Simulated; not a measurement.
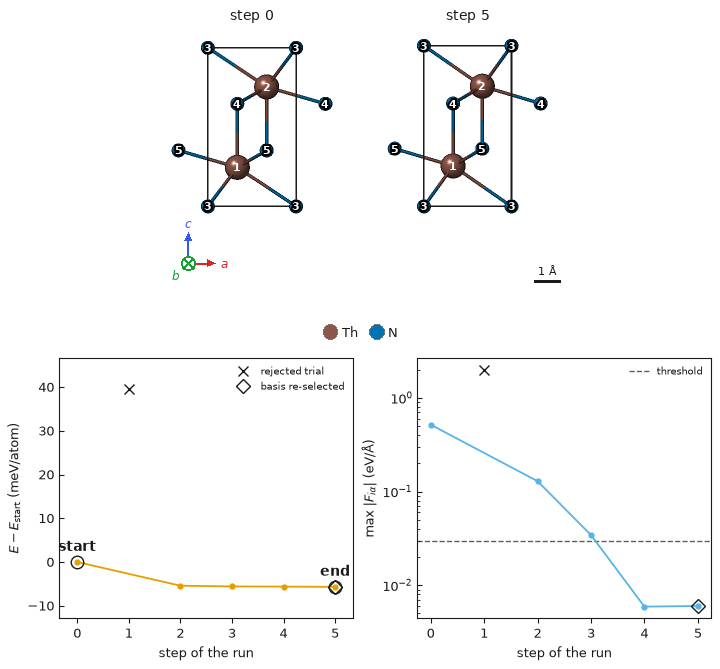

First and last geometry of a relaxation of solid Th2N3 (a generated structure, set up in P-3m1) (coarse preliminary run), with the history of the run. Style: ball-and-stick. Shown: the cell of the calculation, along the b axis.

The calculation used an electronic-structure code, DFT PBE, scalar-relativistic, plane waves, PAW.

Input
```yaml
crystal:
  lattice:
    - [3.9773622757, 0.0, 0.0]
    - [-1.9886811377, 3.4444967707, 0.0]
    - [0.0, 0.0, 6.1973323827]
  atoms:
    - { symbol: Th, position: [0.3333333333, 0.6666666667, 0.2467] }
    - { symbol: Th, position: [0.6666666667, 0.3333333333, 0.7533] }
    - { symbol: "N", position: [0.0, 0.0, 0.0] }
    - { symbol: "N", position: [0.3333333333, 0.6666666667, 0.647] }
    - { symbol: "N", position: [0.6666666667, 0.3333333333, 0.353] }
basis:
  ecutwfc: 420
kpoints:
  mp_grid: { grid: [6, 6, 4] }
hamiltonian:
  xc: pbe
scf:
  occupations: { method: gaussian, width: 0.1 }
output:
  forces: true
  stress: true
  eigenvalues: true
relax:
  adjacent_minimum: "off"
  f_tol: 0.03
  max_steps: 40
  cell: { stress_tol: 0.3, fix: [volume] }
```

Run as
```bash
dft run input.yaml --threads 2 --pin off --max-ram 5632MiB --backend cpu --events-out ev --progress --plain --runs-dir out
```

What do the curves and the structures tell?

Answer. It converged. The largest moves relative to the cell, 0.040 Å, are those of N4 and N5. N4 goes along −c. Largest moves by element: N 0.040 Å, Th 0.032 Å. The drawn cell changes at constant volume: a = b 3.977 → 3.952 Å (−0.6 %), c 6.197 → 6.279 Å (+1.3 %). Among the contacts that change: Th1–N4 2.481 → 2.441 Å, Th1–N3 2.759 → 2.776 Å, Th1–N5 2.389 → 2.379 Å. The space group stays P-3m1 (No. 164). Over 3 accepted moves (5 points after the start) the energy falls by 5.7 meV per atom. Largest force component: 0.52 eV/Å at the start, 0.006 eV/Å at the end. Pressure: −6.40 GPa at the start and −5.15 GPa at the end. The line search rejected the trial step at point 1 of the run. The SCF was repeated once at an unchanged geometry on a basis and grid sized afresh for the cell, which shifted the energy by 0.1 meV per atom at most.

```
step  E − E(0), meV/atom  largest force component, eV/Å  pressure, GPa                      note
   0                0.00                         0.5177          -6.40                          
   1               39.47                         2.0024          -0.22                  rejected
   2               -5.42                         0.1290          -5.34                          
   3               -5.58                         0.0343          -5.12                          
   4               -5.62                         0.0059          -5.16                          
   5               -5.68                         0.0060          -5.15  same geometry, new basis
```

Run time: the PBE fixed-volume relaxation behind this (5 atoms in its input) took 11 s on 2 threads of Arm Neoverse V2, with a peak memory of 0.39 GiB. The host was shared, and the program was a development build.
